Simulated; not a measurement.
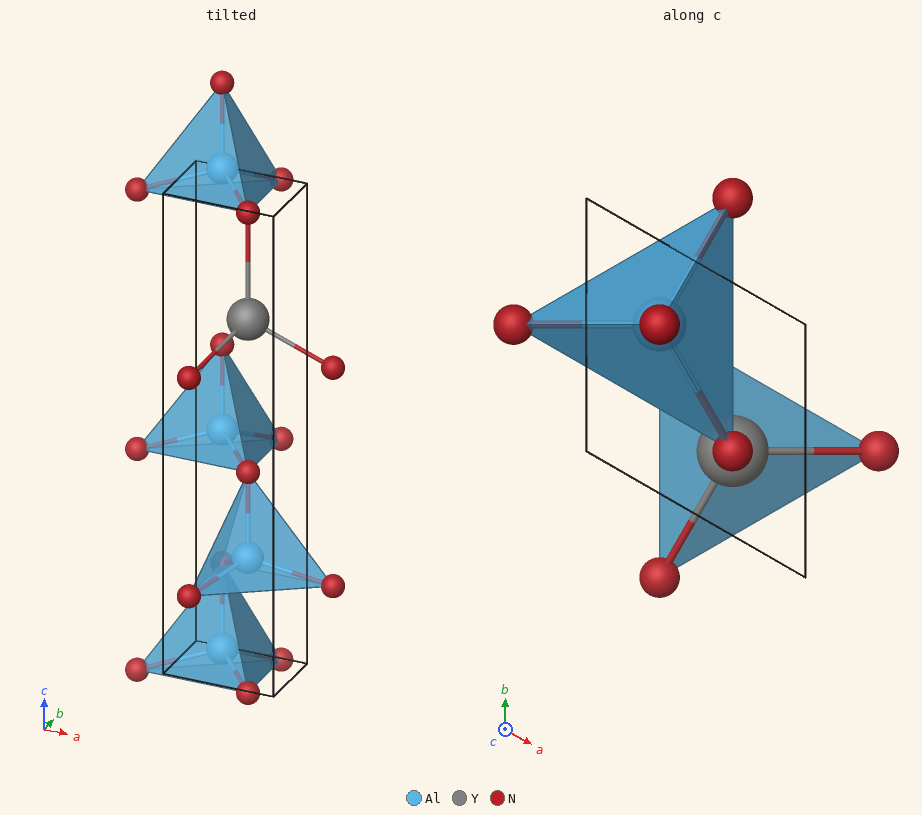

The figure gives a polyhedral picture of the atoms, viewed slightly off an axis and along the c axis. The conventional unit cell is drawn as a box. Some neighbours outside the box are added.

YAl3N4, space group P3m1 (No. 156), a = 3.250 Å, b = 3.250 Å, c = 10.619 Å, α = 90.00°, β = 90.00°, γ = 120.00°. The structure comes from a structure type filled with these elements by a generator (whether the compound takes this form wasn't checked). Earlier steps of the study, as a rule a relaxation of our own, may have changed the cell and positions, so they can lie some per cent off the listed ones. It went into a calculation with the program.

This one geometry was computed with an electronic-structure code (DFT, plane waves, PAW) at five levels of theory: PBE, PBE with spin-orbit coupling, HSE06, r2SCAN and PBE0. It was relaxed beforehand with r2SCAN.

Q: Which level gives the highest pressure at this volume, and what does that say about its equilibrium volume?

A: Highest: PBE (3.3 GPa) and PBE with spin-orbit coupling (3.3 GPa), which points to the largest equilibrium volume. Lowest, with the smallest volume: HSE06 (-0.7 GPa) and PBE0 (-0.7 GPa). Levels within 0.5 GPa of each other can't be told apart.

Q: How does the band gap change with the level of theory?

A: PBE with spin-orbit coupling: a gap of 2.38 eV, indirect; PBE: a gap of 2.38 eV, indirect; r2SCAN: a gap of 2.82 eV, indirect; HSE06: a gap of 3.45 eV, indirect; PBE0: a gap of 4.15 eV, indirect.

Q: Collect the results in a table.

A:
| level | cutoff (eV) | k-mesh of the run's cell | gap (eV) | pressure (GPa) |
| --- | --- | --- | --- | --- |
| PBE | 420 | 12×12×4 | 2.38 | 3.3 |
| PBE with spin-orbit coupling | 420 | 12×12×4 | 2.38 | 3.3 |
| HSE06 | 420 | 6×6×2 | 3.45 | -0.7 |
| r2SCAN | 500 | 12×12×4 | 2.82 | 0.0 |
| PBE0 | 420 | 6×6×2 | 4.15 | -0.7 |

Gaps are taken on the k-mesh, the band path or extra points of each run.

Timing: 5 timed runs behind this (inputs of 8 atoms) took 4.7 to 42 s of wall time each (median 20 s), on 4 threads of Intel Xeon Platinum 8488C (Sapphire Rapids). Of these: PBE band structure, 4.7 s; r2SCAN single point, 7.4 s; HSE06 single point, 40 s; PBE0 single point, 42 s. Launch command: `dft run input.yaml --threads 4 --pin off --max-ram 6451MiB --backend cpu --events-out ev --progress --plain --runs-dir out`. Each time covers all that its run computed. The hosts were shared with other jobs. The program was a development build.
